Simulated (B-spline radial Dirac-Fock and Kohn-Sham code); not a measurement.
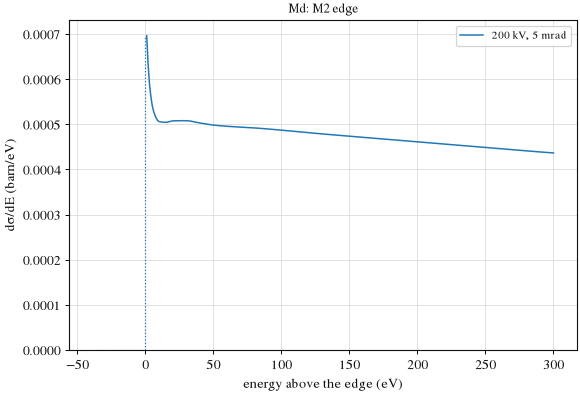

Energy-differential cross section of an inner-shell edge in electron energy loss, for the beam voltage and collection angle in the key. The figure is for neutral Md, M2 (3p1/2) edge at 7010.2 eV (a computed orbital energy). Method: the first Born approximation on oscillator strengths in a Dirac–Hartree–Slater potential with a Latter tail, continuum alone (no white lines or fine structure) (computed with a B-spline radial code).

What can be read from it?

The spectrum shows an edge that is largest at threshold, dips and rises to a second, lower hump: 7.0 × 10⁻⁴ b/eV just above threshold, 7.0 × 10⁻⁴ b/eV at most and 4.4 × 10⁻⁴ b/eV 300 eV higher, for 200 kV, 5 mrad. Integrated over the first 100 eV that is 0.0506 b.
